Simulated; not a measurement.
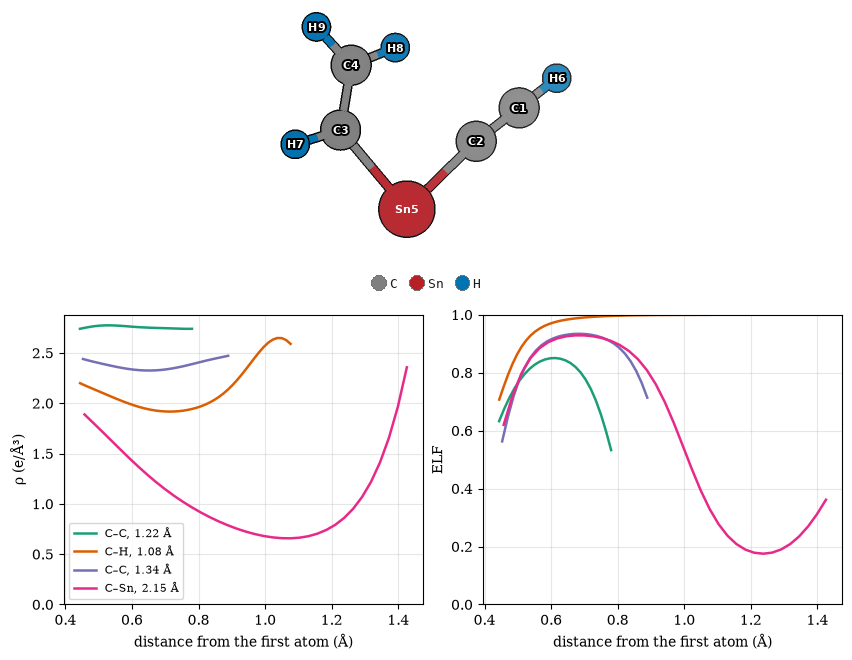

C4H4Sn (SMILES [CH][C][Sn-2][CH+][CH2+]). Electron density and ELF along straight lines between neighbouring atoms. The curves leave out the atomic cores. The structure is drawn too.

Geometry: PBE0-D4/def2-SVP; core potentials replace the inner electrons of Sn.

All numbers below come from an electronic-structure code, isolated molecule in a Gaussian basis; Kohn-Sham density functional theory, functional PBE0.

```json
{"atom": "C", "x (Å)": "-3.1582", "y (Å)": "-0.0389", "z (Å)": "0.2064"}
{"atom": "C", "x (Å)": "-2.3066", "y (Å)": "0.8171", "z (Å)": "0.0076"}
{"atom": "C", "x (Å)": "0.6618", "y (Å)": "1.6021", "z (Å)": "0.7251"}
{"atom": "C", "x (Å)": "0.5847", "y (Å)": "0.4610", "z (Å)": "1.4263"}
{"atom": "Sn", "x (Å)": "-0.9637", "y (Å)": "2.4280", "z (Å)": "-0.4739"}
{"atom": "H", "x (Å)": "-3.9024", "y (Å)": "-0.7956", "z (Å)": "0.3856"}
{"atom": "H", "x (Å)": "1.6088", "y (Å)": "2.1600", "z (Å)": "0.7566"}
{"atom": "H", "x (Å)": "-0.3302", "y (Å)": "-0.1439", "z (Å)": "1.4380"}
{"atom": "H", "x (Å)": "1.4282", "y (Å)": "0.0796", "z (Å)": "2.0181"}
```

**Compare the contacts.**

C–C (1.22 Å): the density is about 2.8 e/Å³ at the midpoint; the ELF peaks at about 0.85 between the atoms: a multiple bond.
C–H (1.08 Å): ρ at the midpoint is about 2.1 e/Å³; the ELF climbs to about 1 towards the hydrogen, as it does in any bond to H: an ordinary covalent bond to hydrogen.
C–C (1.34 Å): the density is about 2.3 e/Å³ at the midpoint; the ELF peaks at about 0.95 between the atoms; a multiple bond.
C–Sn (2.15 Å): ρ at the midpoint is about 0.66 e/Å³; the ELF peaks at about 0.95 in the valence shell of C, 0.7 Å from its nucleus, and drops to about 0.20 between the two atoms.

The run behind this (9 atoms in its input) needed 9 s of wall time on 2 threads of AMD EPYC 7R43 (Zen 3). The command was `dft run input.yaml --threads 2 --pin off --max-ram 5220MiB --events-out events.jsonl --progress --plain --runs-dir runs`. The host was shared, and the program was a development build.
